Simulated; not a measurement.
## Run report: GaAs, single-point calculation

GaAs (slab, 4 atoms in the cell), set up with DFT, PBE, dispersion d3bj, plane waves, PAW, PAW set soft_1.

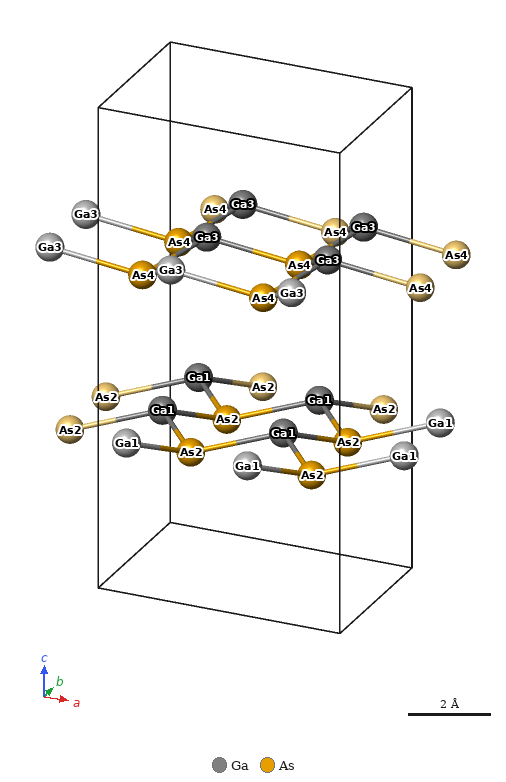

*The structure (ball-and-stick view of the 2 × 2 repeat of the cell, with the vacuum cut short, seen slightly off an axis; neighbours outside the cell are drawn fainter; atoms are numbered from 1 in the order of the input).*

### Outcome

- outcome: refused by the program
- hardware: 1 thread of AMD EPYC (Zen 5), 32 GiB of memory available, shared host

### Diagnosis

This input holds a deliberate fault: a density cutoff under the waves' (`basis.ecutrho_ratio`). The density grid cannot represent the products of the waves. The program refused the input: “invalid value for `basis.ecutrho_ratio`: must be in [1, 1024]; got 0”

### Input file
```yaml
crystal:
  lattice:
    - [4.0241507618, 0.0, 0.0]
    - [-2.0120753809, 3.4850167884, 0.0]
    - [0.0, 0.0, 18.675206359]
  atoms:
    - { symbol: Ga, position: [0.3333333333, 0.6666666667, 0.2724255401] }
    - { symbol: As, position: [0.6666666667, 0.3333333333, 0.2409611928] }
    - { symbol: Ga, position: [0.6666666667, 0.7777777778, 0.5095101053] }
    - { symbol: As, position: [0.3333333333, 1.1111111111, 0.478045758] }
basis:
  ecutwfc: 420
  ecutrho_ratio: 0
kpoints:
  mp_grid: { grid: [9, 9, 1] }
hamiltonian:
  xc: pbe
  pseudopotentials: { kind: paw, paw: { folder: soft_1 } }
  dispersion: d3bj
scf:
  occupations: { method: gaussian, width: 0.05 }
  max_iter: 80
output:
  forces: true
  eigenvalues: true
efield:
  axis: 3
  dipole_correction: true
  ramp_width: 0.04
```

Launch command:
```bash
dft run input.yaml --threads 1 --pin off --max-ram 3072MiB --backend cpu --events-out ev --progress --plain --runs-dir out
```

### The program's output
```
Error: invalid value for `basis.ecutrho_ratio`: must be in [1, 1024]; got 0
```

Time and hardware: the run behind this (4 atoms in its input) lasted 0.04 s of wall time on one thread of AMD EPYC 9R45 (Zen 5). The machine was shared, and the program was a development build.
